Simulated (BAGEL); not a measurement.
**CASPT2(14,9)/aug-cc-pVTZ (density fitting with cc-pvqz-jkfit) run of HOF (SMILES OF)**

Aim: the energy change on altering one bond length of HOF at CASPT2(14,9)/aug-cc-pVTZ (density fitting with cc-pvqz-jkfit), from 2 runs. 

The results are computed with BAGEL 1.2.2.

7 further runs of the same task are left out: 7 set aside as unsound or not needed.

### 1 The molecule

HOF has 3 atoms, charge 0, and is taken as a singlet. As SMILES, `OF`. The coordinates come from a PBE0-D4/def2-TZVP relaxation.

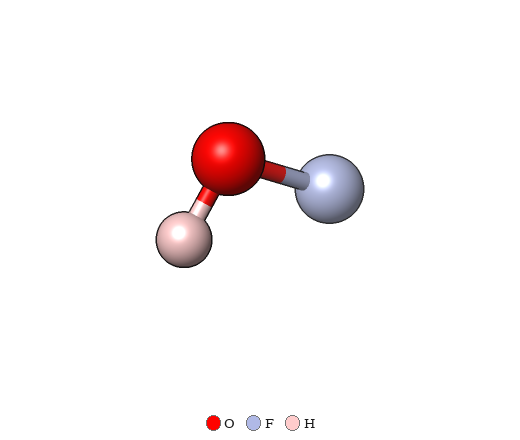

The structure, seen from a chosen angle (oxygen red, fluorine light blue, hydrogen pink).

### 2 A single-point energy at CASPT2(14,9)/aug-cc-pVTZ (density fitting with cc-pvqz-jkfit)

The input, calc.json:

```json
{ "bagel" : [

{
  "title" : "molecule",
  "basis" : "aug-cc-pvtz.json",
  "df_basis" : "cc-pvqz-jkfit",
  "angstrom" : "true",
  "geometry" : [
    { "atom" : "O", "xyz" : [       0.430590,      -0.210340,       0.216330 ] },
    { "atom" : "F", "xyz" : [      -0.221910,       1.014620,      -0.010980 ] },
    { "atom" : "H", "xyz" : [      -0.208690,      -0.804280,      -0.205350 ] }
  ]
},

{
  "title" : "hf"
},

{
  "title" : "casscf",
  "nstate" : 1,
  "nact" : 9,
  "nclosed" : 2,
  "nspin" : 0,
  "maxiter" : 200,
  "natocc" : "true"
},

{
  "title" : "print",
  "file" : "orbitals.molden",
  "orbitals" : "true"
},

{
  "title" : "smith",
  "method" : "caspt2",
  "ms" : "true",
  "xms" : "true",
  "sssr" : "true",
  "shift" : 0.0,
  "ncore" : 2
}

]}
```

The basis set aug-cc-pVTZ is read from a file made from the Basis Set Exchange's data (not shown).

On the command line:

```bash
$ BAGEL_NUM_THREADS=1 BAGEL calc.json > calc.out
```

Log:

```text
* using 1 threads per process

  ===============================================================
  ===============================================================

  *** Geometry ***

  { "atom" : "O", "xyz" : [      0.813697,     -0.397485,      0.408804 ] },
  { "atom" : "F", "xyz" : [     -0.419349,      1.917354,     -0.020749 ] },
  { "atom" : "H", "xyz" : [     -0.394367,     -1.519869,     -0.388055 ] },

  Number of auxiliary basis functions:      263

  Since a DF basis is specified, we compute 2- and 3-index integrals:
    o Being stored without compression. Storage requirement is 0.028 GB

  Number of basis functions:      115
  Number of electrons      :       18

    * METHOD: MOLECULE                             0.08

  *** RHF ***

  === Nuclear Repulsion ===
    34.0627011079

      * DIIS with orbital gradients will be used.

  === RHF iteration (aug-cc-pvtz.json) ===
      0       -174.72061565          0.01310158           0.02
      1       -174.78834149          0.00705507           0.02
      2       -174.80845326          0.00135188           0.02
      3       -174.80917007          0.00077291           0.02
      4       -174.80937964          0.00016079           0.02
      5       -174.80939827          0.00006866           0.02
      6       -174.80940263          0.00002447           0.02
      7       -174.80940331          0.00000836           0.02
      8       -174.80940337          0.00000403           0.02
      9       -174.80940339          0.00000200           0.02
     10       -174.80940339          0.00000097           0.02
     11       -174.80940339          0.00000035           0.02
     12       -174.80940339          0.00000008           0.02
     13       -174.80940339          0.00000003           0.02
     14       -174.80940339          0.00000001           0.02
    * SCF iteration converged.

    * Permanent dipole moment:
           (    0.329316,     0.719435,     0.263079) a.u.

    * METHOD: HF                                   0.42

  ---------------------------
      CASSCF calculation
  ---------------------------

    * nstate   :      1
    * nclosed  :      2
    * nact     :      9
    * nvirt    :    104
  === CASSCF iteration (aug-cc-pvtz.json) ===

    * Using the second-order algorithm

      0  0      -174.81017659     2.36e-04      0.04

      1  0      -174.85328168     4.55e-03      0.24

      2  0      -174.87073497     1.76e-03      0.28

      3  0      -174.88937858     1.41e-03      0.26

      4  0      -174.89373364     7.14e-04      0.32

      5  0      -174.89454985     3.91e-04      0.31

      6  0      -174.89469609     1.93e-04      0.32

      7  0      -174.89472328     8.96e-05      0.30

      8  0      -174.89472838     4.05e-05      0.32

      9  0      -174.89472933     1.81e-05      0.32

     10  0      -174.89472951     7.99e-06      0.32

     11  0      -174.89472955     3.52e-06      0.32

     12  0      -174.89472955     1.54e-06      0.32

     13  0      -174.89472955     6.73e-07      0.32

     14  0      -174.89472955     2.93e-07      0.31

     15  0      -174.89472955     1.28e-07      0.32

     16  0      -174.89472955     5.55e-08      0.30

     17  0      -174.89472955     2.41e-08      0.28

     18  0      -174.89472955     1.05e-08      0.26

     19  0      -174.89472955     4.54e-09      0.24

    * Second-order optimization converged. *

     guess   0:   closed 1111111..            open .........

  === FCI iteration ===

      0  0      -174.80653736     1.12e-02      0.00
      1  0      -174.88763335     3.39e-03      0.00
      2  0      -174.89423857     8.87e-04      0.00
      3  0      -174.89467381     2.75e-04      0.00
      4  0      -174.89472311     8.96e-05      0.00
      5  0      -174.89472887     3.02e-05      0.00
      6  0      -174.89472949     9.90e-06      0.00
      7  0      -174.89472955     3.03e-06      0.00
      8  0      -174.89472955     1.09e-06      0.00
      9  0      -174.89472955     3.72e-07      0.00
     10  0      -174.89472955     1.48e-07      0.00
     11  0      -174.89472955     5.39e-08      0.00
     12  0      -174.89472955     1.94e-08      0.00
     13  0      -174.89472955     6.84e-09      0.00
     14  0      -174.89472955     2.35e-09      0.00
     15  0      -174.89472955     7.02e-10      0.00
     16  0      -174.89472955     2.05e-10      0.00
     17  0 *    -174.89472955     5.14e-11      0.00

     * ci vector, state   0, <S^2> = 0.0000
       2222222..    -0.9732925712
       222222.2.     0.1912723109
       22222.2.2     0.0966280446

    * METHOD: CASSCF                               5.75

    * METHOD: PRINT                                0.02

  === SMITH program ===

    * freezing 2 orbitals

    * Approximate memory requirement for SMITH calulation per MPI process:
      o Storage requirement for T-amplitude, lambda, and residual is 0.02 GB
      o Storage requirement for MO integrals is 0.01 GB
    * Calculating and saving rdm4f

    * Zeroth order energy : state  0      -12.6024843870

    * CASPT2 iteration is performed using redundant basis

      ---- iteration ----

        0    -0.43047120     0.00768461      0.39
        1    -0.43196915     0.00071457      0.38
        2    -0.43200545     0.00014315      0.38
        3    -0.43200617     0.00001457      0.38
        4    -0.43200619     0.00000314      0.39
        5    -0.43200619     0.00000035      0.38

      -------------------

    * CASPT2 energy : state  0     -175.3267357472
        reference weight              0.9230815738

    * METHOD: SMITH                                4.68

  ===============================================================
```

It took 11 s on 1 thread of Arm Neoverse V2, shared host; peak memory 0.21 GiB.

### 3 The distorted shape, same level

The input, calc.json:

```json
{ "bagel": [

{
  "title": "molecule",
  "basis": "aug-cc-pvtz.json",
  "df_basis": "cc-pvqz-jkfit",
  "angstrom": true,
  "geometry": [
    { "atom": "O", "xyz": [    0.526465,   -0.121265,    0.279571 ] },
    { "atom": "F", "xyz": [   -0.126035,    1.103695,    0.052261 ] },
    { "atom": "H", "xyz": [   -0.208690,   -0.804280,   -0.205350 ] }
  ]
},
{ "title": "hf" },
{ "title": "casscf", "nstate": 1, "nact": 9, "nclosed": 2, "maxiter": 200, "natocc": true },
{ "title": "print", "file": "orbitals.molden", "orbitals": true },
{ "title": "smith", "method": "caspt2", "ms": true, "xms": true, "sssr": true, "shift": 0.0, "ncore": 2 }

]}
```

The basis set aug-cc-pVTZ is read from a file made from the Basis Set Exchange's data (not shown).

On the command line:

```bash
$ BAGEL_NUM_THREADS=1 BAGEL calc.json > calc.out
```

Log:

```text
* using 1 threads per process

  ===============================================================
  ===============================================================

  *** Geometry ***

  { "atom" : "O", "xyz" : [      0.994875,     -0.229158,      0.528313 ] },
  { "atom" : "F", "xyz" : [     -0.238172,      2.085681,      0.098759 ] },
  { "atom" : "H", "xyz" : [     -0.394367,     -1.519869,     -0.388055 ] },

  Number of auxiliary basis functions:      263

  Since a DF basis is specified, we compute 2- and 3-index integrals:
    o Being stored without compression. Storage requirement is 0.028 GB

  Number of basis functions:      115
  Number of electrons      :       18

    * METHOD: MOLECULE                             0.08

  *** RHF ***

  === Nuclear Repulsion ===
    33.3609564735

      * DIIS with orbital gradients will be used.

  === RHF iteration (aug-cc-pvtz.json) ===
      0       -174.68952116          0.01359874           0.02
      1       -174.76231615          0.00779597           0.02
      2       -174.78748235          0.00139611           0.02
      3       -174.78838963          0.00086141           0.02
      4       -174.78868199          0.00021931           0.02
      5       -174.78872066          0.00008777           0.02
      6       -174.78872826          0.00002865           0.02
      7       -174.78872919          0.00001079           0.02
      8       -174.78872929          0.00000525           0.02
      9       -174.78872932          0.00000268           0.02
     10       -174.78872933          0.00000135           0.02
     11       -174.78872933          0.00000045           0.02
     12       -174.78872933          0.00000012           0.02
     13       -174.78872933          0.00000004           0.02
     14       -174.78872933          0.00000001           0.02
     15       -174.78872933          0.00000001           0.02
    * SCF iteration converged.

    * Permanent dipole moment:
           (    0.374188,     0.777203,     0.294461) a.u.

    * METHOD: HF                                   0.45

  ---------------------------
      CASSCF calculation
  ---------------------------

    * nstate   :      1
    * nclosed  :      2
    * nact     :      9
    * nvirt    :    104
  === CASSCF iteration (aug-cc-pvtz.json) ===

    * Using the second-order algorithm

      0  0      -174.78958447     2.42e-04      0.04

      1  0      -174.83375569     4.68e-03      0.24

      2  0      -174.86533260     2.40e-03      0.25

      3  0      -174.88114812     9.75e-04      0.27

      4  0      -174.88182849     4.29e-04      0.30

      5  0      -174.88190680     1.85e-04      0.29

      6  0      -174.88191842     7.79e-05      0.31

      7  0      -174.88192024     3.24e-05      0.32

      8  0      -174.88192053     1.34e-05      0.32

      9  0      -174.88192057     5.54e-06      0.32

     10  0      -174.88192058     2.28e-06      0.32

     11  0      -174.88192058     9.36e-07      0.32

     12  0      -174.88192058     3.83e-07      0.29

     13  0      -174.88192058     1.57e-07      0.31

     14  0      -174.88192058     6.41e-08      0.29

     15  0      -174.88192058     2.61e-08      0.26

     16  0      -174.88192058     1.06e-08      0.24

     17  0      -174.88192058     4.34e-09      0.23

    * Second-order optimization converged. *

     guess   0:   closed 1111111..            open .........

  === FCI iteration ===

      0  0      -174.78521900     1.12e-02      0.00
      1  0      -174.87241800     3.67e-03      0.00
      2  0      -174.88121987     1.01e-03      0.00
      3  0      -174.88183889     3.27e-04      0.00
      4  0      -174.88191015     1.15e-04      0.00
      5  0      -174.88191943     3.75e-05      0.00
      6  0      -174.88192047     1.31e-05      0.00
      7  0      -174.88192057     4.85e-06      0.00
      8  0      -174.88192058     1.93e-06      0.00
      9  0      -174.88192058     6.31e-07      0.00
     10  0      -174.88192058     2.21e-07      0.00
     11  0      -174.88192058     7.55e-08      0.00
     12  0      -174.88192058     2.47e-08      0.00
     13  0      -174.88192058     8.20e-09      0.00
     14  0      -174.88192058     2.78e-09      0.00
     15  0      -174.88192058     1.13e-09      0.00
     16  0      -174.88192058     4.65e-10      0.00
     17  0      -174.88192058     1.73e-10      0.00
     18  0 *    -174.88192058     6.33e-11      0.00

     * ci vector, state   0, <S^2> = -0.0000
       2222222..    -0.9689327237
       222222.2.     0.1905313551
       22222.2.2     0.1286849441

    * METHOD: CASSCF                               5.00

    * METHOD: PRINT                                0.02

  === SMITH program ===

    * freezing 2 orbitals

    * Approximate memory requirement for SMITH calulation per MPI process:
      o Storage requirement for T-amplitude, lambda, and residual is 0.02 GB
      o Storage requirement for MO integrals is 0.01 GB
    * Calculating and saving rdm4f

    * Zeroth order energy : state  0      -12.3896731535

    * CASPT2 iteration is performed using redundant basis

      ---- iteration ----

        0    -0.43006241     0.00687041      0.39
        1    -0.43135694     0.00054679      0.37
        2    -0.43138053     0.00009624      0.37
        3    -0.43138091     0.00000924      0.39
        4    -0.43138091     0.00000172      0.37
        5    -0.43138091     0.00000017      0.39

      -------------------

    * CASPT2 energy : state  0     -175.3133014955
        reference weight              0.9218471177

    * METHOD: SMITH                                4.63

  ===============================================================
```

It took 11 s on 1 thread of Arm Neoverse V2, shared host; peak memory 0.22 GiB.

### 4 What came out

At CASPT2(14,9)/aug-cc-pVTZ (density fitting with cc-pvqz-jkfit), 2 core orbitals frozen:

| quantity | value |
| --- | --- |
| first shape: total energy | -175.32674 Eh |
| distorted shape: total energy | -175.31330 Eh |
| energy change with the O1–H3 bond stretched from 0.969 to 1.115 Å | 0.366 eV |

What this shows: With the O1–H3 bond stretched from 0.969 to 1.115 Å the energy rises by 0.37 eV (8.4 kcal/mol). The first shape isn't relaxed at this level, so the change isn't measured from a minimum.
